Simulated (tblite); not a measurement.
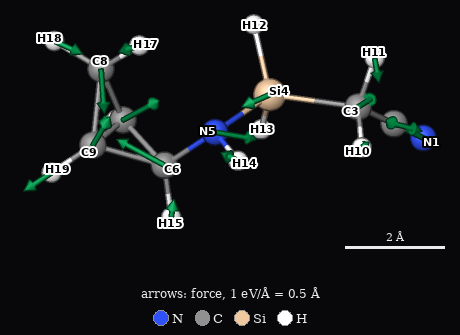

Starting geometry of C6H10N2Si with the computed forces as green arrows. The picture is a ball-and-stick view, seen face on.

Method: tblite 0.8.0, GFN2-xTB geometry optimisation, gas phase. 

**What follows when this structure is relaxed?**

It isn't relaxed: the largest force vector, on N atoms, is 2.89 eV/Å. The final displacements have little in common with the starting forces (cosine between the two patterns 0.13). The largest move after the best rigid fit is that of an N atom, 1.69 Å. Largest moves by element: N 1.69 Å, H 1.20 Å, C 0.91 Å, Si 0.77 Å. Near-neighbour distances that change, for instance: N–Si 1.785 → 1.714 Å, C–C 1.427 → 1.489 Å, C–H 1.008 → 1.069 Å, C–C 1.556 → 1.496 Å. Among the angles between lasting bonds that change: Si–N–C 107.1° → 122.7°, N–Si–H 107.5° → 115.1°, N–C–H 120.4° → 113.4°. Groups turn about C–Si by about 45°. The energy falls by 0.943 eV in 153 geometry steps. The run took 2.1 s on 1 thread of Arm Neoverse N1 (shared host).
